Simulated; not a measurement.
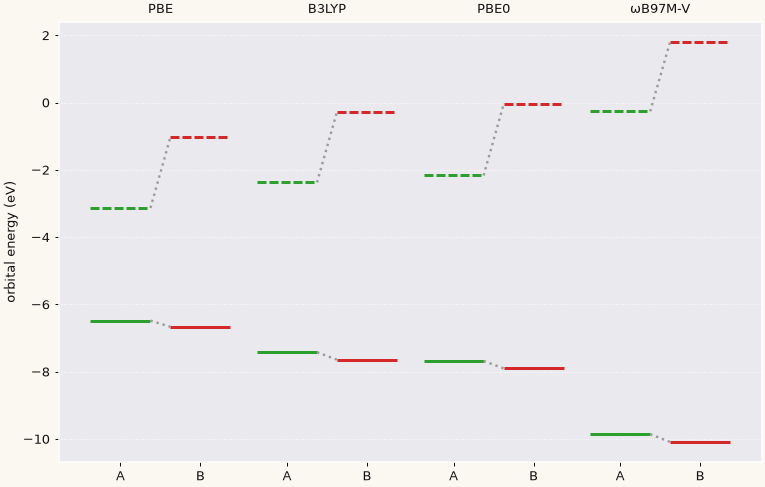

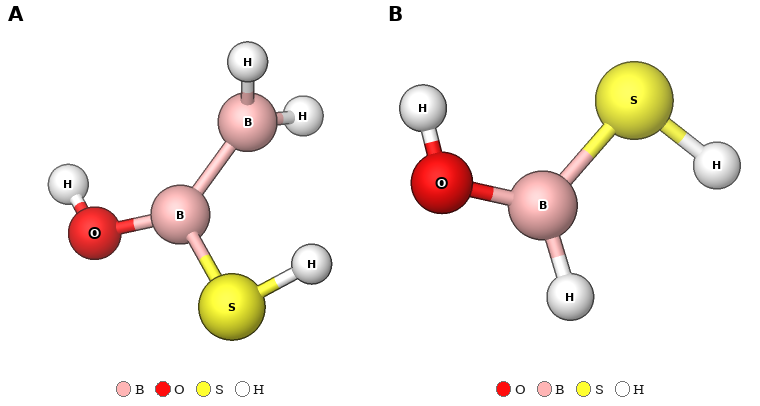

One change: A, B₂H₄SO (SMILES BB(O)S), becomes B, BH₃SO (SMILES OBS). BH₂ on B is replaced by H. HOMO (solid) and LUMO (dashed) computed in def2-TZVPP at PBE0-D4/def2-TZVP geometries, both minima by their frequencies, gas phase. Empty levels above zero depend strongly on the basis.

> What does the change do to HOMO and LUMO?

PBE: the HOMO falls by 0.19 eV, the LUMO rises by 2.11 eV, and the separation goes from 3.35 to 5.64 eV. B3LYP: the HOMO falls by 0.22 eV, the LUMO rises by 2.10 eV, and the separation goes from 5.05 to 7.37 eV. PBE0: the HOMO falls by 0.22 eV, the LUMO rises by 2.11 eV, and the separation goes from 5.51 to 7.85 eV. ωB97M-V: the HOMO falls by 0.23 eV, the LUMO rises by 2.07 eV, and the separation goes from 9.59 to 11.90 eV.

> Do the functionals agree on the effect?

They agree on the direction for both levels; the HOMO shift lies between −0.23 and −0.19 eV and the LUMO shift between 2.07 and 2.11 eV, while the separations themselves differ by up to 6.3 eV between functionals.
